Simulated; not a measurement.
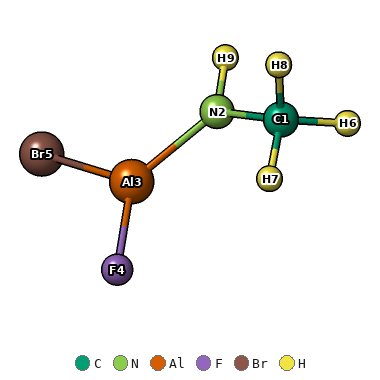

The system is CH4AlBrFN, SMILES C[NH][Al]([F])[Br]; the picture shows the reference structure. First axis: angle C1–N2–Al3. Second axis: dihedral C1–N2–Al3–F4. Nothing is relaxed (all other coordinates rigid). Grid: 9 × 10 points. All energies are given in eV relative to the relaxed molecule at the same level. Energies and slopes of some neighbouring points disagree (a jump in structure or state, or too coarse a mesh). These are results of RKS CAM-B3LYP-D4/def2-SVP, not measurements.

Its coordinates:

| atom | x (Å) | y (Å) | z (Å) |
| --- | --- | --- | --- |
| C | -0.7901 | -0.9243 | 0.5760 |
| N | -0.1302 | 0.3525 | 0.3695 |
| Al | 1.0001 | 0.8004 | -0.8904 |
| F | 1.4274 | -0.3136 | -2.0363 |
| Br | 1.8773 | 2.8527 | -0.9786 |
| H | -0.5361 | -1.3754 | 1.5510 |
| H | -0.4825 | -1.6395 | -0.2009 |
| H | -1.8898 | -0.8419 | 0.5238 |
| H | -0.3875 | 1.0428 | 1.0687 |

Range: angle C1–N2–Al3 from 93.4 to 163.4°; dihedral C1–N2–Al3–F4 from −180 to 144°.

What will the energy surface look like?

The lowest grid point is at angle C1–N2–Al3 = 128.4°, dihedral C1–N2–Al3–F4 = −180°, −0.010 eV from the relaxed molecule at the same level. Some other grid points that lie below all their computed neighbours, which need not make them true minima: angle C1–N2–Al3 = 128.4°, dihedral C1–N2–Al3–F4 = 0° (0.010 eV higher). The highest grid point, angle C1–N2–Al3 = 93.4°, dihedral C1–N2–Al3–F4 = −180°, lies 1.83 eV above the lowest.

| dihedral C1–N2–Al3–F4 ↓, angle C1–N2–Al3 → | 93.4 | 102.1 | 110.9 | 119.6 | 128.4 | 137.1 | 145.9 | 154.6 | 163.4 |
| --- | --- | --- | --- | --- | --- | --- | --- | --- | --- |
| 144 | 1.46 | 0.82 | 0.42 | 0.19 | 0.12 | 0.18 | 0.40 | 0.75 | 1.27 |
| 108 | 1.27 | 0.88 | 0.59 | 0.41 | 0.34 | 0.40 | 0.60 | 0.94 | 1.45 |
| 72 | 1.27 | 0.89 | 0.60 | 0.42 | 0.35 | 0.40 | 0.60 | 0.95 | 1.45 |
| 36 | 1.28 | 0.74 | 0.40 | 0.20 | 0.13 | 0.19 | 0.40 | 0.76 | 1.28 |
| 0 | 1.41 | 0.69 | 0.28 | 0.07 | 0.00 | 0.07 | 0.29 | 0.65 | 1.18 |
| −36 | 1.28 | 0.74 | 0.40 | 0.20 | 0.13 | 0.19 | 0.40 | 0.76 | 1.28 |
| −72 | 1.27 | 0.89 | 0.60 | 0.42 | 0.35 | 0.40 | 0.60 | 0.95 | 1.45 |
| −108 | 1.27 | 0.88 | 0.59 | 0.41 | 0.34 | 0.40 | 0.60 | 0.94 | 1.45 |
| −144 | 1.46 | 0.82 | 0.42 | 0.19 | 0.12 | 0.18 | 0.40 | 0.75 | 1.27 |
| −180 | 1.82 | 0.88 | 0.35 | 0.08 | −0.01 | 0.06 | 0.28 | 0.64 | 1.17 |

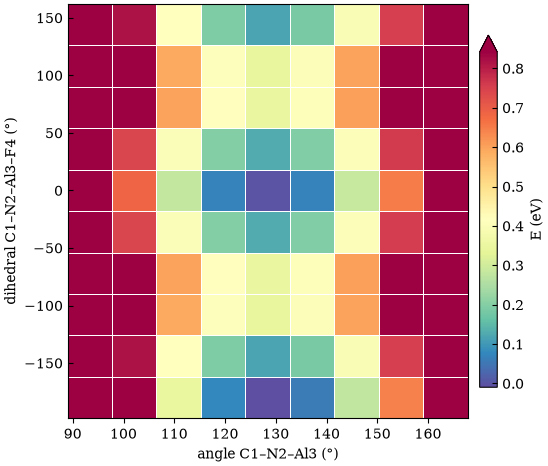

Drawn: one coloured cell a grid point, one colour for all values above the top of the scale.

Time for the 90 points that were run: 12 min on 1 thread of Arm Neoverse V1, on a shared host.
